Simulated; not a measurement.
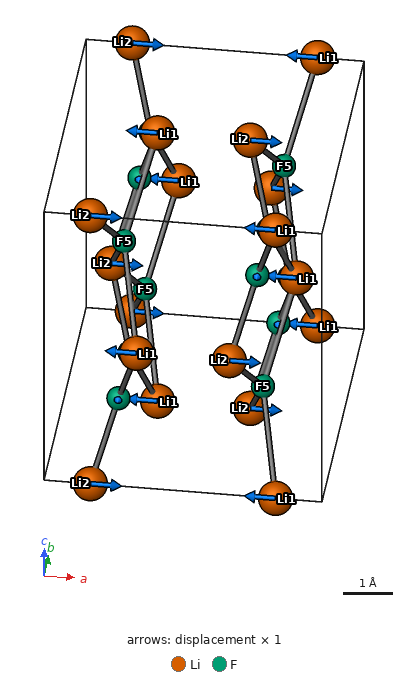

This is a relaxation of a crystal of Li$_{2}$F$_{3}$ (built on the random type) (coarse preliminary run). The starting structure is drawn; blue arrows show the displacements (the part carried along by the change of the cell is left out), at their true length.

A ball-and-stick model of the conventional cell (4 times the calculation's cell), seen from a free direction. Lengths and directions refer to the drawn axes.

Case: random cell with space group F222 (No. 22).

Level of theory: DFT PBE, scalar-relativistic, plane waves, PAW.

The input:
```yaml
crystal:
  lattice:
    - [0.0, 3.1514864409, 3.3524726114]
    - [2.8851687123, 0.0, 3.3524726114]
    - [2.8851687123, 3.1514864409, 0.0]
  atoms:
    - { symbol: Li, position: [0.1666666667, 0.8333333333, 0.8333333333] }
    - { symbol: Li, position: [0.8333333333, 0.1666666667, 0.1666666667] }
    - { symbol: F, position: [0.1176968021, 0.3823031979, 0.1176968021] }
    - { symbol: F, position: [0.3823031979, 0.1176968021, 0.3823031979] }
    - { symbol: F, position: [0.75, 0.75, 0.75] }
basis:
  ecutwfc: 420
kpoints:
  mp_grid: { grid: [6, 6, 6] }
hamiltonian:
  xc: pbe
scf:
  occupations: { method: gaussian, width: 0.1 }
  lower_state_search: "off"
output:
  forces: true
  stress: true
  eigenvalues: true
relax:
  adjacent_minimum: "off"
  f_tol: 0.04
  max_steps: 70
  cell: { stress_tol: 0.4 }
```

Launched with:
```bash
dft run input.yaml --threads 1 --pin off --max-ram 2560MiB --backend cpu --events-out ev --progress --plain --runs-dir out
```

Question: What did the optimiser do to the structure, and how much energy did it gain?

Answer: The energy falls by 2.185 eV per cell of the calculation in 15 accepted moves (21 points after the start). Largest force component: 5.3 eV/Å at the start, 0.0046 eV/Å at the end. Pressure: 5.33 GPa at the start and 0.08 GPa at the end. The SCF was repeated 6 times at an unchanged geometry on a basis and grid sized afresh for the cell, which shifted the energy by 75.3 meV per cell of the calculation at most. The largest moves relative to the cell, 0.68 Å, are those of Li1 and Li2. Li1 goes along −a. By element the largest moves are Li 0.68 Å, F 0.18 Å. Cell: a 5.770 → 8.126 Å (+40.8 %), b 6.303 → 6.764 Å (+7.3 %), c 6.705 → 6.497 Å (−3.1 %). Volume +46.4 %. Some distances before and after: Li1–Li2 1.923 → 4.063 Å, Li1–F3 1.895 → 1.736 Å, Li1–F5 2.350 → 2.345 Å. Bond angles that change, for instance: F3–Li2–F4 150.6° → 180.0°, Li1–F4–Li2 133.9° → 138.7°. The space group (tolerance 0.01 Å) goes from F222 (No. 22) to Fmmm (No. 69). Cost: 2.7 min on 1 thread of Arm Neoverse V1, on a shared host, peak memory 0.39 GiB.

Limits of the set-up: an odd number of electrons was run without spin polarisation, which fails if the electron would localise.
